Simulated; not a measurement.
# Relaxing NaFeSi₂O₆ glass with density-functional theory

A NaFeSi₂O₆ glass at 2.76 g/cm³. The cell comes from a melt at 4500 K, run with the pair potential of Pedone and co-workers (2006) and cooled to 300 K at 10 K/ps. After that the atoms were relaxed with LDA in the fixed cell. The density is an input, not a result. At this density LDA finds a pressure of −3.9 GPa: the cell would rather shrink. The plots compare the cell that the potential left with the relaxed one, as smoothed shares.

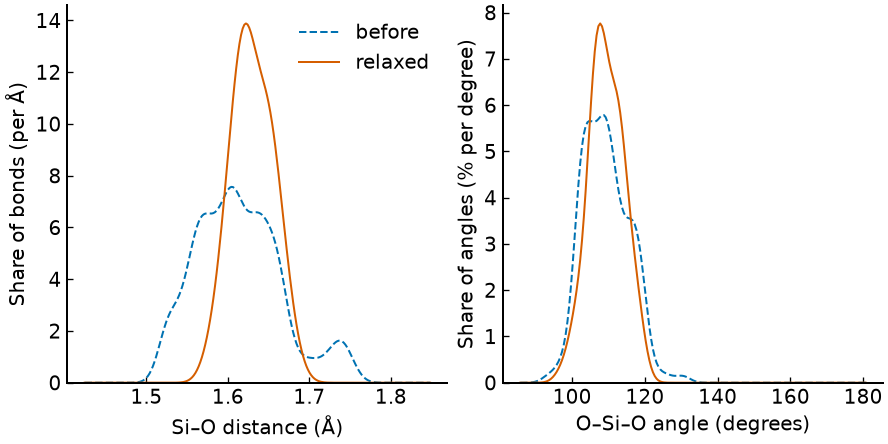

The mean Si–O bond goes from 1.613 to 1.630 Å, and its spread from 0.052 to 0.024 Å. The O–Si–O angles average 109.3° before and 109.4° after, with standard deviations of 6.3° and 4.7°. The relaxation frees 85 meV per atom; the start was a snapshot at 300 K, so about 39 meV of it is heat, and part of the first spread is thermal motion. No Si atom changes its number of O neighbours.

Values given without a source come from calculations.

Wall times of the underlying runs (LDA, spin-polarised, NaFeSi2O6, 120 atoms, k-mesh 1×1×1, cutoff 420 eV), all on 4 threads of Intel Xeon 6975P-C (Granite Rapids), shared host:

| run | wall time |
| --- | --- |
| SCF | 73 s |
| relaxation of atoms | 8.1 min |
